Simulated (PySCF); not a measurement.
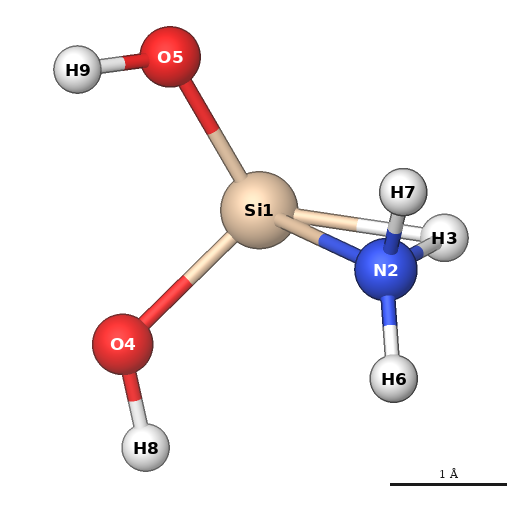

(Drawn from a calculation with PySCF.)

Geometry: start.

List the bonds and their lengths.

| bond | length (Å) |
| --- | --- |
| Si1–N2 | 2.003 |
| Si1–H3 | 1.680 |
| Si1–O4 | 1.651 |
| Si1–O5 | 1.621 |
| N2–H3 | 1.272 |
| N2–H6 | 1.015 |
| N2–H7 | 1.013 |
| O4–H8 | 0.951 |
| O5–H9 | 0.961 |

The PBE0-D4/def2-SVP run behind this (9 atoms in its input) took 1.8 min on 4 threads of Arm Neoverse V1. The host was shared with other jobs, which can slow a run.
